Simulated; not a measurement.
Single-point calculation of CsCaBr3

CsCaBr3 (5 atoms in the cell), computed with DFT, PBE, norm-conserving pseudopotentials, the program's default files, scalar-relativistic, no spin polarisation.

It belongs to a series of runs on one base structure; here: product, norm-conserving files. Figures and captions count atoms from 1; the log counts them from 0 in places.

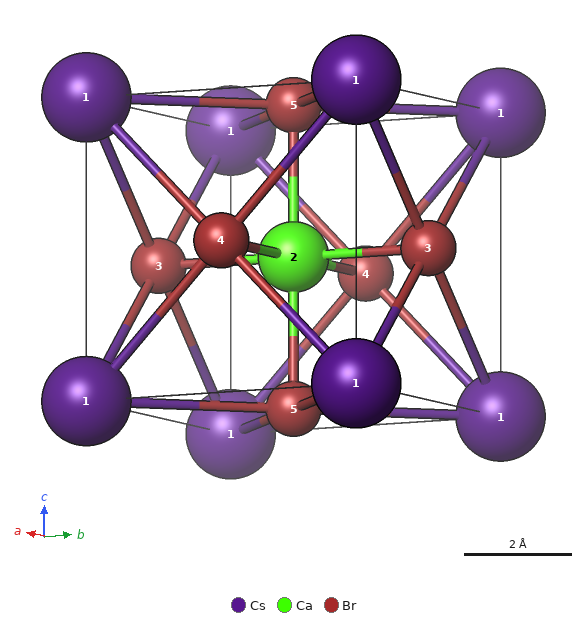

**Figure 1.** The structure as given in the input (ball-and-stick view of the cell of the calculation, seen at an oblique angle; atoms are numbered from 1 in the order of the input).

Input file:
```yaml
crystal:
  lattice:
    - [5.7658399441, 0.0, 0.0]
    - [0.0, 5.7658399441, 0.0]
    - [0.0, 0.0, 5.7658399441]
  atoms:
    - { symbol: Cs, position: [0.0, 0.0, 0.0] }
    - { symbol: Ca, position: [0.5, 0.5, 0.5] }
    - { symbol: Br, position: [0.5, 0.0, 0.5] }
    - { symbol: Br, position: [0.0, 0.5, 0.5] }
    - { symbol: Br, position: [0.5, 0.5, 0.0] }
kpoints:
  mp_grid: { grid: [4, 4, 4] }
scf:
  occupations: { method: fermi_dirac, width: 0.02 }
hamiltonian:
  xc: pbe
  pseudopotentials: { kind: nc }
output:
  forces: true
  stress: true
  eigenvalues: true
```

Launch command:
```bash
dft run input.yaml --threads 2 --pin off --max-ram 5120MiB --backend cpu --events-out ev --progress --plain --runs-dir out
```

What the program printed:
```
Engine: dft, x86_64-unknown-linux-gnu
Pseudopotentials: kind: nc
Pseudopotential: Cs, nc, valence charge 9, recommended cutoff 680.284656 eV (normal), Cs.nc.paw
Pseudopotential: Ca, nc, valence charge 10, recommended cutoff 925.187132 eV (normal), Ca.nc.paw (PseudoDojo's, or run here from an input of PseudoDojo's: the run reads no file of this project's for it)
Pseudopotential: Br, nc, valence charge 7, recommended cutoff 625.861884 eV (normal), Br.nc.paw
Functional definition: PBE
  parameter kappa = 0.804
  parameter beta = 0.06672455060314922
  exchange = pbe_x(kappa = kappa, mu = beta*pi^2/3)
  correlation = pbe_c(beta = beta)
Crystal: 5 atoms, lattice volume = 191.685 Å³
Basis set: ecut = 925.187132 eV, 12197 PW (Γ), exchange–correlation on 120×120×120 points (8 copies of the dense FFT grid, shifted against one another)
Bands: 25, of which v1, the nominal top of the filled ones, is band 20 counted from 1 (19 counted from 0)
Symmetry: 48 space group operations
Space group: Pm-3m (ITA 221), of the structure as read, at distance tolerance 5.8e-5 Å
k-points: 10 of 64
Non-local potential: Cs, projectors of the file, l = 0: 2, l = 1: 2, l = 2: 2, l = 3: 2
Non-local potential: Ca, projectors of the file, l = 0: 2, l = 1: 2, l = 2: 2
Non-local potential: Br, projectors of the file, l = 0: 2, l = 1: 2, l = 2: 2
Initial density: superposition of atomic densities (chi_scale 0.1, normalization cell, long waves kept (reshape's long-wave potential 0.00 eV rms))
Initial wavefunctions: pseudopotential atomic-orbital guess
Functional: x = pbe(κ = 0.804, μ = 0.2195149727645171), c = pbe(β = 0.06672455060314922)
SCF iter   1: F=—  HF=-3299.757732 eV  |F-HF|=—  |Δ(HF+E_count)|=         —  Δρ=3.73e-2  dr2=5.23e0  ethr=3.10e-3  ⟨swp⟩=18.3  Hψ=2306  notcnv=0
preconditioner: auto → Resta (q_TF=auto, 2.101 Å⁻¹)  ε∞=4.1  [insulator: Δε(μ)=2.363 eV  Ē_g=8.402 eV  σ=0.020 eV  W_gap=1.00  n_scr=26 (ndim 8)  ℏωp=14.7 eV  f_vac=0.000  D(μ)=0.00/eV (n_scr^D=0)  ε∞_Penn≈4.1]
SCF iter   2: F=—  HF=-3298.108211 eV  |F-HF|=—  |Δ(HF+E_count)|=    1.65e0  Δρ=1.18e-2  dr2=6.25e-1  ethr=3.10e-3  ⟨swp⟩=4.5  Hψ=670  notcnv=0  defer=9
SCF iter   3: F=—  HF=-3297.892435 eV  |F-HF|=—  |Δ(HF+E_count)|=   2.16e-1  Δρ=4.67e-3  dr2=8.18e-2  ethr=1.56e-3  ⟨swp⟩=4.2  Hψ=568  notcnv=0  defer=9
SCF iter   4: F=—  HF=-3297.883208 eV  |F-HF|=—  |Δ(HF+E_count)|=   9.23e-3  Δρ=1.12e-3  dr2=3.34e-3  ethr=2.05e-4  ⟨swp⟩=3.5  Hψ=566  notcnv=0  defer=10
SCF iter   5: F=—  HF=-3297.884783 eV  |F-HF|=—  |Δ(HF+E_count)|=   1.58e-3  Δρ=2.55e-4  dr2=2.56e-4  ethr=8.35e-6  ⟨swp⟩=4.1  Hψ=502  notcnv=0
automatic band count: iteration 5 solves 24 bands in place of 25: the levels show a gap, and the empty bands left out lie too high to hold charge; the band table lists the bands solved (type scf.n_extra_bands for more)
SCF iter   6: F=—  HF=-3297.884990 eV  |F-HF|=—  |Δ(HF+E_count)|=   2.07e-4  Δρ=4.57e-5  dr2=3.39e-6  ethr=6.40e-7  ⟨swp⟩=3.0  Hψ=471  notcnv=0
SCF iter   7: F=—  HF=-3297.884914 eV  |F-HF|=—  |Δ(HF+E_count)|=   7.62e-5  Δρ=8.47e-6  dr2=1.77e-7  ethr=8.48e-9  ⟨swp⟩=2.2  Hψ=448  notcnv=0
SCF iter   8: F=-3297.884914 eV  HF=-3297.884914 eV  |F-HF|=1.60e-8  |Δ(HF+E_count)|=   3.01e-7  Δρ=2.62e-6  dr2=2.74e-8  ethr=2.50e-10  ⟨swp⟩=9.5  Hψ=1470  notcnv=0
SCF 1 converged in 8 iterations: F = -3297.884914 eV  dr2 = 2.74e-8
SCF converged after 8 iterations
Free energy (F): -3297.884914 eV
Harris-Foulkes:  -3297.884914 eV  (|F-HF|=1.60e-8)
Internal energy: -3297.884914 eV  (E = F + TS)
E sigma→0 (E₀):  -3297.884914 eV
Fermi energy:    4.250629 eV
--- Per-component energies (eV) ---
  E_band       = -291.821506
  E_kinetic    = 854.343388
  E_local      = -2185.942579  (includes V_loc(G=0)·N_el)
  E_nonlocal   = 431.827910
  E_hartree    = 615.384958
  E_xc         = -1132.042422
  E_vxc        = -622.815573  (∫ρ·V_xc dr)
  E_ewald      = -1881.456168
  E_smearing   = -0.000000  (= −TS)
  E_closure    = -0.000000  (closes the sum)
  Σ components = -3297.884914   (vs F -3297.884914, Δ=0.00e0)
--- Forces (eV/Å), atoms counted from 1 ---
  atom   1  Cs    -0.00000000     0.00000000     0.00000000
  atom   2  Ca     0.00000000     0.00000000     0.00000000
  atom   3  Br     0.00000000     0.00000000     0.00000000
  atom   4  Br     0.00000000     0.00000000    -0.00000000
  atom   5  Br     0.00000000    -0.00000000     0.00000000
  max |Σ_I F_I| component: 3.04e-29 eV/Å
--- Stress (GPa, compression-positive) ---
        0.005115       0.000000       0.000000
        0.000000       0.005115       0.000000
        0.000000       0.000000       0.005115
  P = ⅓ Tr σ = 0.0051 GPa (0.051 kbar)
--- Band table (eV; the first three rows and the last of 10) ---
  k-point 0: bands = ["-37.1271", "-18.1424", "-18.1424", "-18.1424", "-17.7043", "-10.9271", "-10.6300", "-10.6300", "-4.5135", "-4.5135", "-4.5135", "0.3455", "0.3455", "0.3455", "1.5007", "1.5007", "1.5007", "1.7821", "1.7821", "1.7821", "6.4247", "6.7611", "6.7611", "6.7611"]
  k-point 1: bands = ["-37.1271", "-18.1497", "-18.1423", "-18.1423", "-17.7034", "-10.8835", "-10.6344", "-10.6288", "-4.5063", "-4.5063", "-4.5052", "0.2461", "0.4012", "0.4012", "1.3320", "1.3835", "1.3835", "1.4229", "1.6931", "1.6931", "6.8402", "7.0778", "7.2284", "7.2284"]
  k-point 2: bands = ["-37.1271", "-18.1570", "-18.1422", "-18.1422", "-17.7025", "-10.8391", "-10.6391", "-10.6275", "-4.4992", "-4.4992", "-4.4969", "0.1562", "0.4735", "0.4735", "0.9543", "1.2364", "1.2364", "1.3494", "1.6278", "1.6278", "6.9299", "7.6922", "7.8050", "7.8050"]
  k-point 9: bands = ["-37.1270", "-18.1564", "-18.1564", "-18.1564", "-17.7004", "-10.6356", "-10.6356", "-10.6356", "-4.5617", "-4.5617", "-4.5617", "-0.7421", "0.5967", "0.5967", "0.5967", "0.6979", "0.6979", "2.0332", "2.0332", "2.0332", "7.9871", "7.9871", "7.9871", "8.2652"]
```

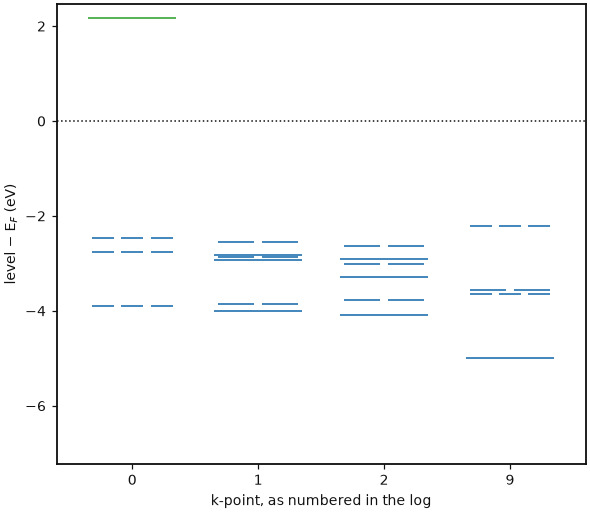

**Figure 2.** Kohn–Sham levels near the Fermi level (dotted) at the few k-points that the log prints; levels within 0.02 eV of each other stand side by side. Among these points the highest filled and lowest empty levels are 4.39 eV apart, which is the gap on the mesh.

Summary:

- outcome: converged
- space group (tolerance 0.01 Å): Pm-3m (221)
- electrons treated: 40
- free energy: −3297.8849 eV
- Fermi energy: 4.251 eV
- gap on the k-point mesh: 4.39 eV
- pressure: 0.01 GPa
- largest force (length of the vector): under 0.001 eV/Å
- hardware: 2 threads of AMD EPYC (Zen 5), 32 GiB of memory available, shared host
- wall time: 3 s (CPU time 5.5 s)
- peak memory: 0.67 GiB
